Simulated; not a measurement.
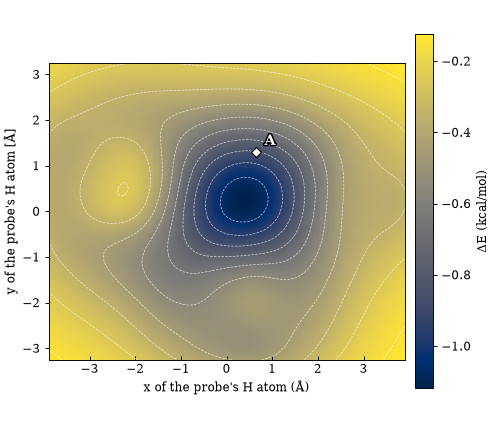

C₂H₇NOSi (SMILES CN1C[SiH]1O) with the probe H2. The probe is moved over a plane parallel to the molecule's main plane, 3.30 Å above it. Coordinates scanned: (1) x of the probe's H atom; (2) y of the probe's H atom. Nothing is relaxed (molecule and probe rigid, the probe upright with H nearest the plane). The scan uses a 13 × 11 grid. Energies: kcal/mol, counted from molecule and probe far apart, each relaxed in its own basis (no counterpoise correction). All numbers below come from an electronic-structure code, RKS B3LYP-D4/def2-SVPD.

In the figure: a smooth colour map with a few white contour lines, the point A. Between grid points the surface is interpolated.

Is A at rest? If not, where is it pushed?

A, at x of the probe's H atom = 0.65 Å, y of the probe's H atom = 1.30 Å, is not a stationary point. The computed force is 0.017 eV/Å in the plane, pointing down in the picture (components −0.003 and −0.017 eV/Å).

The run behind this (14 atoms in its input) needed 26 min (wall time) on one thread of Intel Xeon Platinum 8375C (Ice Lake). The host was shared, and the program was a development build.
